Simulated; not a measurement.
H2: frequency calculation

The run: frequency calculation of H2. Method and program: PBE0/aug-cc-pVTZ, RKS.

The geometry was optimised with PBE0/aug-cc-pVTZ.

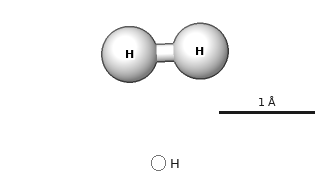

**Figure 1.** The structure (ball-and-stick view, seen at an oblique angle). Bond lengths as drawn: H–H 0.75 Å.

The input:
```yaml
crystal:
  periodic: [false, false, false]
  atoms:
    - symbol: H
      position_ang: [0.318990, -0.099104, 0.165339]
    - symbol: H
      position_ang: [-0.318990, 0.099104, -0.165339]
basis:
  gaussian:
    orbitals: aug-cc-pVTZ
phonons:
  temperatures: {t_min: 298.15, t_max: 298.15, t_step: 1}
hamiltonian:
  xc: {name: PBE0}
magnetization:
  spin_polarized: false
  initial_magnetization: 0
```

Hardware: 1 thread of Arm Neoverse V1, 24 GiB of memory available, shared host.

Run as:
```bash
dft run input.yaml --threads 1 --pin off --max-ram 3480MiB --events-out events.jsonl --progress --plain --runs-dir runs
```

What the program printed:
```
Functional definition: PBE0
  name "PBE0"
  parameter a = 0.25
  parameter kappa = 0.804
  parameter beta = 0.06672455060314922
  exchange = (1 - a)*pbe_x(kappa = kappa, mu = beta*pi^2/3) + a*exact_x
  correlation = pbe_c(beta = beta)
128 factors; their error is unknown
mean field evaluation 1: about -31.6929 eV, gradient 5.9e0 eV
mean field evaluation 2: about -31.7977 eV, gradient 8.7e-1 eV
mean field evaluation 4: about -31.7964 eV, gradient 1.4e-1 eV
mean field evaluation 8: about -31.7965 eV, gradient 2.6e-5 eV
mean field -31.79646880 eV, -1.1684986761 hartree, gradient 2.6e-5 eV, S^2 0.000000; 0 other end points of the search recorded, 0 dependent functions left out
the calculation of the forces begins
reference -31.79648609 eV, -1.1684993114 hartree; 1, 1 occupied and 45, 45 virtual orbitals, 128 factors
these checks for a lower state are left out or cut short: stability, starts, cluster_reference, orbital_swaps, neighbouring_geometries, increment
128 factors; their error is unknown
mean field evaluation 16: about -31.7965 eV, gradient 9.0e-7 eV
mean field -31.79646880 eV, -1.1684986760 hartree, gradient 9.0e-7 eV, S^2 0.000000; 0 other end points of the search recorded, 0 dependent functions left out
the calculation of the forces begins
reference -31.79648609 eV, -1.1684993113 hartree; 1, 1 occupied and 45, 45 virtual orbitals, 128 factors
these checks for a lower state are left out or cut short: stability, starts, cluster_reference, orbital_swaps, neighbouring_geometries, increment
128 factors; their error is unknown
mean field -31.79646880 eV, -1.1684986760 hartree, gradient 9.0e-7 eV, S^2 0.000000; 0 other end points of the search recorded, 0 dependent functions left out
the calculation of the forces begins
reference -31.79648609 eV, -1.1684993113 hartree; 1, 1 occupied and 45, 45 virtual orbitals, 128 factors
these checks for a lower state are left out or cut short: stability, starts, cluster_reference, orbital_swaps, neighbouring_geometries, increment
128 factors; their error is unknown
mean field -31.79646880 eV, -1.1684986760 hartree, gradient 9.0e-7 eV, S^2 0.000000; 0 other end points of the search recorded, 0 dependent functions left out
the calculation of the forces begins
reference -31.79648609 eV, -1.1684993113 hartree; 1, 1 occupied and 45, 45 virtual orbitals, 128 factors
these checks for a lower state are left out or cut short: stability, starts, cluster_reference, orbital_swaps, neighbouring_geometries, increment
128 factors; their error is unknown
mean field -31.79646880 eV, -1.1684986760 hartree, gradient 9.0e-7 eV, S^2 0.000000; 0 other end points of the search recorded, 0 dependent functions left out
the calculation of the forces begins
reference -31.79648609 eV, -1.1684993113 hartree; 1, 1 occupied and 45, 45 virtual orbitals, 128 factors
these checks for a lower state are left out or cut short: stability, starts, cluster_reference, orbital_swaps, neighbouring_geometries, increment
128 factors; their error is unknown
mean field evaluation 32: about -31.8003 eV, gradient 1.7e-1 eV
mean field -31.79635477 eV, -1.1684944856 hartree, gradient 3.2e-7 eV, S^2 0.000000; 0 other end points of the search recorded, 0 dependent functions left out
the calculation of the forces begins
reference -31.79637211 eV, -1.1684951227 hartree; 1, 1 occupied and 45, 45 virtual orbitals, 128 factors
these checks for a lower state are left out or cut short: stability, starts, cluster_reference, orbital_swaps, neighbouring_geometries, increment
128 factors; their error is unknown
mean field -31.79635802 eV, -1.1684946049 hartree, gradient 3.1e-7 eV, S^2 0.000000; 0 other end points of the search recorded, 0 dependent functions left out
the calculation of the forces begins
reference -31.79637525 eV, -1.1684952382 hartree; 1, 1 occupied and 45, 45 virtual orbitals, 128 factors
Total energy: -31.79648609 eV, -1.1684993114 hartree
Atom 0 at     0.318990    -0.099104     0.165339 Å, force    -0.000759     0.000236    -0.000394 eV/Å
Atom 1 at    -0.318990     0.099104    -0.165339 Å, force     0.000759    -0.000236     0.000394 eV/Å
Dipole moment:     0.000000    -0.000000     0.000000 e Å
Vibrations: 4405.47 cm⁻¹, zero-point energy 0.273105 eV
```

Summary:

```json
{"quantity": "outcome", "value": "converged"}
{"quantity": "total energy", "value": "−1.168499 hartree"}
{"quantity": "basis functions", "value": "46"}
{"quantity": "largest force", "value": "0.001 eV/Å"}
{"quantity": "zero-point energy", "value": "0.010036 hartree"}
{"quantity": "dipole moment", "value": "0.00 D"}
{"quantity": "wavenumbers, lowest and highest", "value": "4405 cm⁻¹"}
{"quantity": "wall time", "value": "0.66 s"}
{"quantity": "peak memory", "value": "0.083 GiB"}
```
